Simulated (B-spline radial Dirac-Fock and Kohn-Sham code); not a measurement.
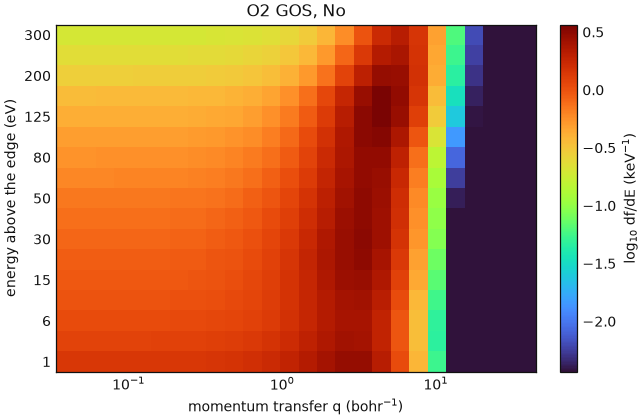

The generalised oscillator strength of one subshell against momentum transfer and energy above the edge (a Bethe surface; one row an energy, not to scale). System: atomic No, O2 (5p1/2) edge at 399.7 eV (a computed orbital energy). Computed with a B-spline radial atomic code: first Born approximation, a Dirac–Hartree–Slater potential with a Latter tail, continuum alone (no white lines).

What can be read from it?

At 100 eV above the edge the optical limit (small q) is 0.485 keV⁻¹; the strength rises to 3.34 keV⁻¹ at q ≈ 4.4 bohr⁻¹ and has dropped to half near q ≈ 6.6 bohr⁻¹. At 50 eV above the edge the optical limit is 0.690 keV⁻¹.
